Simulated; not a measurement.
# Thickness series of a Mg/MoS2/ZrN junction, part 4 of 7

Aim: the conductance of Mg/MoS2/ZrN junctions as the barrier thickens. The lower electrode is Mg hcp(0001), the upper one ZrN rock salt(111); the barrier is MoS2 3R layers (two layers in the relaxed core). In the first transport cell, after relaxation, the nearest pair of electrode and barrier is Mg–S at 2.58 Å, along the normal, at the lower face and N–S at 3.24 Å, at a slant, too long for a bond, at the upper one. A gap without bonds adds to the barrier. All share a net of side 3.17 Å, which strains the lower electrode by -0.6 %, the upper one by -2.5 % and the barrier by +0.0 %, against typed lattice constants near PBE's. The first steps treat the bulk electrodes alone.

PBE+D3(BJ) DFT, plane waves, PAW files (the session's first sound run).

So far. Step 4 (Relaxing the interfaces): The largest force component on a free atom ends at 0.020 eV/Å. At one or more of this run's solves the program warned of density in the dipole ramp over its bound, where dipole, forces and levels can be off.

### Step 5. T(E) of the junction

This step: PBE DFT, plane waves, PAW files; ballistic transmission by layer matching between semi-infinite leads.

System of this step: Mg/MoS2/ZrN. The cell holds 32 atoms: 11 Mg, 4 S, 2 Mo, 8 N and 7 Zr. Cell: a = 3.170 Å, b = 3.170 Å, c = 71.780 Å, α = 90.0°, β = 90.0°, γ = 120.0°. Regions: left electrode, 11 atoms (11 Mg); barrier, 6 atoms (4 S and 2 Mo); right electrode, 15 atoms (8 N and 7 Zr). Vacuum lies along c.

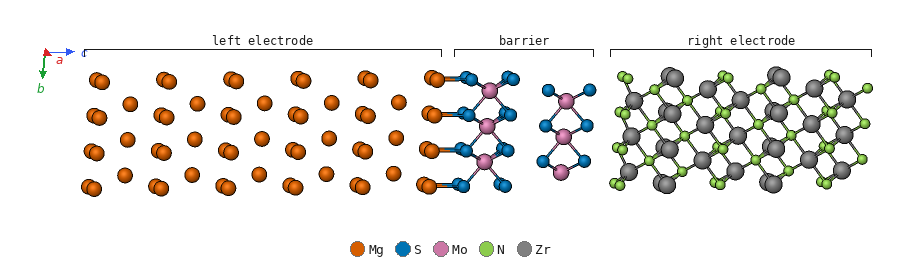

The cell of this step (magnesium orange, sulfur blue, molybdenum pink, nitrogen green, zirconium grey). Bonds to atoms that aren't drawn are left out. 1×3×1 cells are drawn. Some periodic images of atoms are drawn too.

The relaxed core is set between ideal electrode layers (this cell holds 6 atomic planes between the electrodes; where that differs from the relaxed slab, whole periods were copied in or cut out without a new relaxation), which the solver continues as semi-infinite leads. A wide energy window on a coarse mesh (12×12) shows where the Fermi level lies against the barrier's bands; the projected density of states shows how far the metals' states reach in.

The input, input.yaml:

```yaml
crystal:
  lattice:
    - [3.17, 0.0, 0.0]
    - [-1.585, 2.74530053, 0.0]
    - [0.0, 0.0, 71.78013551]
  atoms:
    - { symbol: Mg, position: [0.0, 0.0, 0.0975200165] }
    - { symbol: Mg, position: [0.33333333, 0.66666667, 0.1326952642] }
    - { symbol: Mg, position: [0.0, 0.0, 0.1678705119] }
    - { symbol: Mg, position: [0.33333333, 0.66666667, 0.2030457595] }
    - { symbol: Mg, position: [0.0, 0.0, 0.2382210072] }
    - { symbol: Mg, position: [0.33333333, 0.66666667, 0.2733962549] }
    - { symbol: Mg, position: [0.0, 0.0, 0.3085715026] }
    - { symbol: Mg, position: [0.33333333, 0.66666667, 0.3437467502] }
    - { symbol: Mg, position: [0.0, 0.0, 0.3789219979] }
    - { symbol: Mg, position: [0.33333333, 0.66666667, 0.4140972456] }
    - { symbol: Mg, position: [0.0, 0.0, 0.4487297063] }
    - { symbol: S, position: [0.0, 0.0, 0.4847150285] }
    - { symbol: Mo, position: [0.66666667, 0.33333333, 0.5066555235] }
    - { symbol: S, position: [0.0, 0.0, 0.5284102612] }
    - { symbol: S, position: [0.66666667, 0.33333333, 0.5679526936] }
    - { symbol: Mo, position: [0.33333333, 0.66666667, 0.5895976841] }
    - { symbol: S, position: [0.66666667, 0.33333333, 0.6113398498] }
    - { symbol: "N", position: [0.0, 0.0, 0.648525663] }
    - { symbol: Zr, position: [0.33333333, 0.66666667, 0.6607373065] }
    - { symbol: "N", position: [0.66666667, 0.33333333, 0.6793328971] }
    - { symbol: Zr, position: [0.0, 0.0, 0.6979284876] }
    - { symbol: "N", position: [0.33333333, 0.66666667, 0.7165240781] }
    - { symbol: Zr, position: [0.66666667, 0.33333333, 0.7351196687] }
    - { symbol: "N", position: [0.0, 0.0, 0.7537152592] }
    - { symbol: Zr, position: [0.33333333, 0.66666667, 0.7723108497] }
    - { symbol: "N", position: [0.66666667, 0.33333333, 0.7909064403] }
    - { symbol: Zr, position: [0.0, 0.0, 0.8095020308] }
    - { symbol: "N", position: [0.33333333, 0.66666667, 0.8280976213] }
    - { symbol: Zr, position: [0.66666667, 0.33333333, 0.8466932119] }
    - { symbol: "N", position: [0.0, 0.0, 0.8652888024] }
    - { symbol: Zr, position: [0.33333333, 0.66666667, 0.883884393] }
    - { symbol: "N", position: [0.66666667, 0.33333333, 0.9024799835] }
kpoints:
  mp_grid: { grid: [12, 12, 1] }
scf:
  occupations: { method: fermi_dirac, width: 0.1 }
  max_iter: 150
hamiltonian:
  xc: pbe
output:
  transmission:
    kmesh: [12, 12]
    e_range: [-2.5, 2.5]
    de: 0.1
    leads: [[4, 6], [24, 26]]
  dos: { projected: true, e_range: [-6, 5], de: 0.05 }
  write_potential: true
  write_density: true
  volumetric_format: npy
  elf: true
```

Launch:

```
$ dft run input.yaml --threads 4 --pin off --max-ram 10240MiB --backend cpu --events-out ev --progress --plain --runs-dir out
```

Numbers of over 12 decimals in the logs are rounded to 6 here.

Log:

```text
[...]
Crystal: 32 atoms, lattice volume = 624.674 Å³
Basis set: ecut = 420 eV, 12167 PW (Γ)
Bands: 175, of which v1, the nominal top of the filled ones, is band 143 counted from 1 (142 counted from 0)
Symmetry: 6 space group operations
[...]
k-points: 19 of 144 (time reversal used)
[...]
SCF iter   1: F=—  HF=-67072.251314 eV  |F-HF|=—  |Δ(HF+E_count)|=         —  Δρ=2.52e-2  dr2=2.30e3  ethr=1.77e-3  ⟨swp⟩=10.3  Hψ=16894  notcnv=0  defer=3
[...]
SCF iter  14: F=-67066.607764 eV  HF=-67066.607764 eV  |F-HF|=7.01e-8  |Δ(HF+E_count)|=   6.43e-9  Δρ=1.30e-6  dr2=8.33e-8  ethr=3.50e-11  ⟨swp⟩=20.9  Hψ=13251  notcnv=0
SCF 1 converged in 14 iterations: F = -67066.607764 eV  dr2 = 8.33e-8
[...]
transmission: 130 of 1292 steps passed
transmission: 260 of 1292 steps passed
[...]
transmission: 1292 of 1292 steps passed
WARN: The output density's exchange-correlation potential varies sharply where the density is thin. Do not read a vacuum level from v_tot or v_xc, or from such a field of the output density. On a cell that repeats whose density bears no net charge and no dipole along the vacuum's axis use v_es (v_loc + v_h of the components); under efield.dipole_correction with no amplitude use v_es + v_field, which holds any externa [...]
SCF converged after 14 iterations
Free energy (F): -67066.607764 eV
[...]
Internal energy: -67066.249017 eV  (E = F + TS)
E sigma→0 (E₀):  -67066.428390 eV
Entropy (-TS):   -0.358747 eV (-11.211 meV/atom)
Fermi energy:    7.957259 eV
[...]
--- Band table (eV; the first three rows and the last of 19) ---
  k-point 0: bands = [... 139 lower, 7.6307, 7.6307, 7.6494, 7.9891, 7.9891, 8.0219, 8.2081, 8.2279, ... 28 higher]
  k-point 1: bands = [... 139 lower, 7.3730, 7.6181, 7.6859, 7.8664, 8.0151, 8.1324, 8.1596, 8.2927, ... 28 higher]
  k-point 2: bands = [... 139 lower, 7.3103, 7.4708, 7.5617, 7.6146, 7.7751, 8.3733, 8.4227, 8.4569, ... 28 higher]
  k-point 18: bands = [... 139 lower, 7.8441, 7.9054, 7.9055, 8.0427, 8.1841, 8.2446, 8.2935, 8.3433, ... 28 higher]
--- Transmission ---
  basis      : 85 plane waves across, 68 finite elements along
  points     : 19, standing for a mesh of 12 x 12
  energies   : 51 from -2.500000 to 2.500000 eV about the Fermi level, 0.100000 eV apart; the leads are filled to 0.000000 eV, and channels, transmission and decay are at 0.000000 eV
  crystal 0  : Mg2, at the sites [4, 6], period 5.0498 Å, over 25.25 Å; its Hamiltonian steps by up to 34.4 meV: too much for a lead, lay more layers or, if its atoms are ordered, name the step of that order
    offset         : up to 0.0000 Å between an atom of the period and one for which it stands
    channels       : 8.819444e-1 a spin
    conductance    : none, the energies end too early or step too widely for 300 K: set another output.transmission.e_range or a lower de, or, where they end at an eighth of basis.ecutwfc, a higher one
    slowest decay  : 0.0265 /Å at (0.1667, 0.1667)
  crystal 1  : N1Zr1, at the sites [24, 26], period 2.6696 Å, over 18.69 Å; its Hamiltonian steps by up to 66.2 meV: too much for a lead, lay more layers or, if its atoms are ordered, name the step of that order
[...]
channels       : 1.375000e0 a spin
[...]
slowest decay  : 0.3762 /Å at (0.3333, 0.3333)
  junction   : crystal 0 to crystal 1, 19.06 to 55.59 Å
    transmission   : 5.680765e-4 a spin
[...]
```

The job ended after 3 min (4 threads of Arm Neoverse V2, shared host; peak memory 3.7 GiB).

The column dr2 measures how far the density is from self-consistency, as an energy; F and HF (Harris–Foulkes) agree once it is small.

This step gave:

- free energy: -67066.6078 eV
- Fermi energy: 7.957 eV
- level to which the leads are filled: 0 eV from the Fermi level
- transmission at the Fermi level (a spin, zone mean): 5.68e-4
- channels of the lower lead: 0.8819
- channels of the upper lead: 1.375
- potential step in the lower lead: 34.4 meV
- potential step in the upper lead: 66.2 meV

One spin. Transmission, zone mean against energy, zero at the Fermi level:

```csv
energy (eV),"transmission, zone mean"
-2.50,0.0149
-2.40,0.0410
-2.20,0.0676
-2.10,0.0216
-2.00,0.0460
-1.70,0.00613
-1.30,0.0216
-1.00,0.00196
-0.60,9.7e-4
-0.20,3.5e-4
0.00,5.7e-4
0.20,4.5e-4
0.60,0.00157
1.00,0.00283
1.30,0.0155
1.70,0.00842
1.90,0.0569
2.10,0.0140
2.30,0.107
2.50,0.0676
```

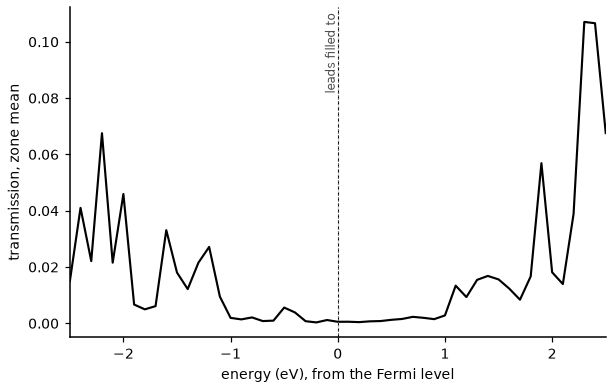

Transmission, zone mean, plotted against energy.

One spin. Table of open channels, zone mean by energy, zero at the Fermi level:

```csv
energy (eV),lower lead,upper lead
-2.5000,0.840,0.188
-2.3000,0.840,0.312
-2.0000,0.965,0.396
-1.8000,1.05,0.396
-1.5000,1.04,0.646
-1.3000,1.08,0.729
-1.0000,0.965,0.812
-0.8000,0.840,0.896
-0.5000,0.840,1.03
-0.3000,0.840,1.15
0.0000,0.882,1.38
0.2000,0.812,1.33
0.5000,0.979,1.54
0.7000,1.27,1.62
1.0000,1.23,1.83
1.2000,1.23,1.62
1.5000,1.27,2
1.7000,1.34,1.67
2.0000,1.26,2.06
2.2000,1.34,2.01
2.5000,1.55,2.39
```

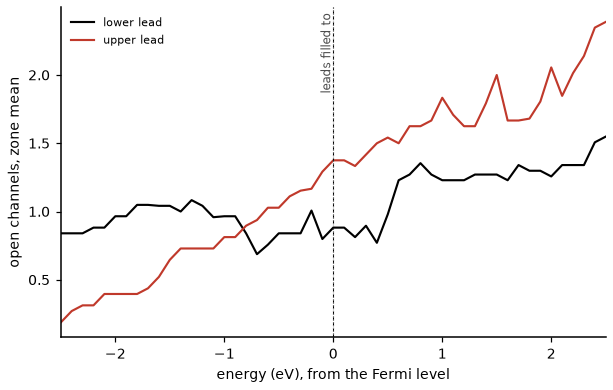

Open channels, zone mean against energy.

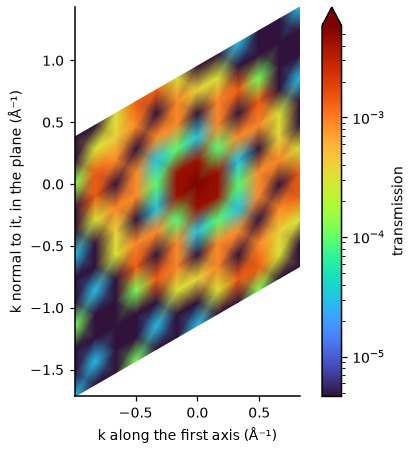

Transmission over k1 and k2. At 0.0000 eV from the Fermi level; zeros and values more than six decades under the largest are shown at that floor.

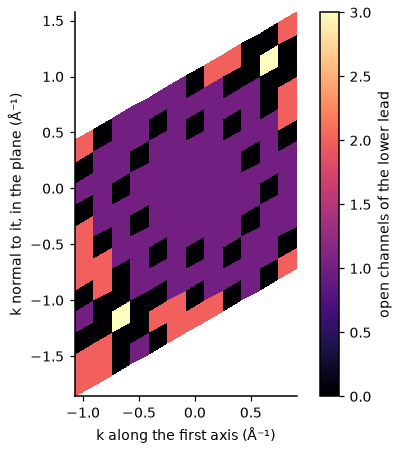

Open channels of the lower lead over k1 and k2. At 0.0000 eV from the Fermi level.

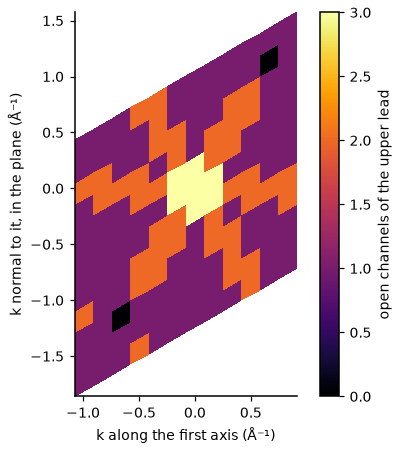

Open channels of the upper lead over k1 and k2. At 0.0000 eV from the Fermi level.

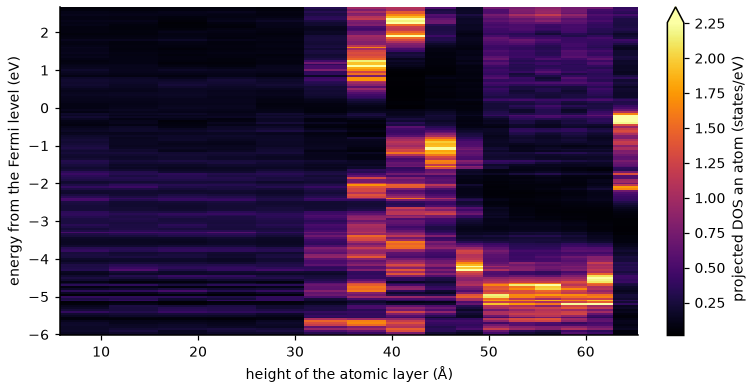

Projected DOS an atom over height of the atomic layer and energy from the Fermi level. Layers: Mg Mg Mg Mg Mg Mg Mg Mg Mg Mg Mg S Mo S S Mo S N Zr N Zr N Zr N Zr N Zr N Zr N Zr N; projections on atoms miss part of the total, and the computed bands can run out at the top of the range; a column is the mean of 2 neighbouring layers, the last of those left over.

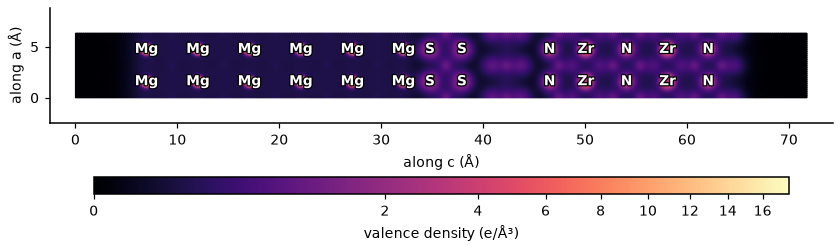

Valence density in the ca plane at fractional y = 1.000, with atoms of Mg and S and N and Zr within 0.2 Å of it. It is the smooth field of the valence electrons, not physical close to the nuclei. The map starts off the cell's origin, so that atoms lie inside it. The colour scale is stretched toward low values.

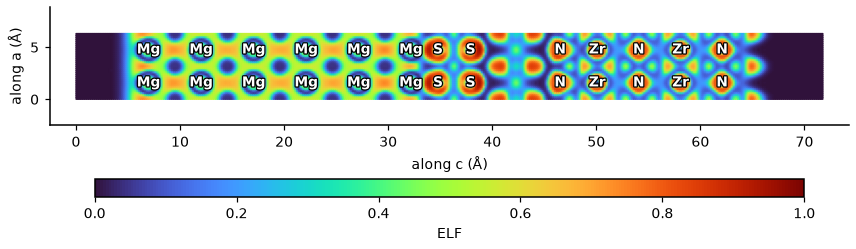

ELF in the ca plane at fractional y = 1.000, with atoms of Mg and S and N and Zr within 0.2 Å of it. It is the smooth field of the valence electrons, not physical close to the nuclei. The map starts off the cell's origin, so that atoms lie inside it.

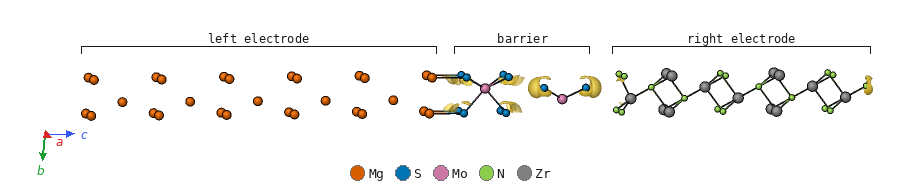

Surface of ELF = 0.85. Bonds to atoms that aren't drawn are left out.

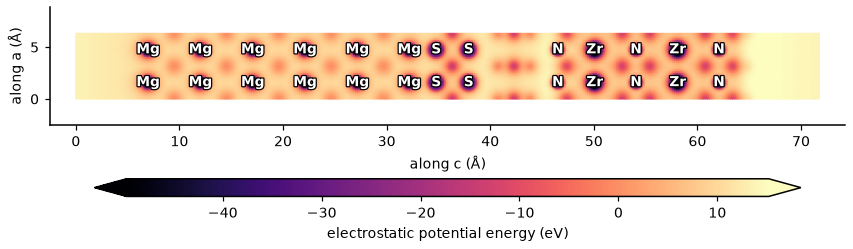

Electrostatic potential energy in the ca plane at fractional y = 1.000, with atoms of Mg and S and N and Zr within 0.2 Å of it. With pseudopotentials it is smooth inside the atoms' cores, unlike the true potential. The map starts off the cell's origin, so that atoms lie inside it.

At the Fermi level the transmission is 5.7e-4, as a zone mean for one spin on this coarse mesh. At the Fermi level the layers of this cell's barrier hold from 0.013 to 0.17 states an eV and atom. In the worse lead the potential repeats within 66 meV, which the program flags as too much for a lead, so G carries that doubt.

(Part 4 of 7 ends here.)

[Logs are printed without paths, hosts, clocks, repeated set-up lines and the standing remarks that a program may print on its own settings, such as how far it seeks lower states.]

[Hosts, paths, dates, database ids (printed as entryN), source tags and the programs' standing remarks are cut or masked in the printed files.]
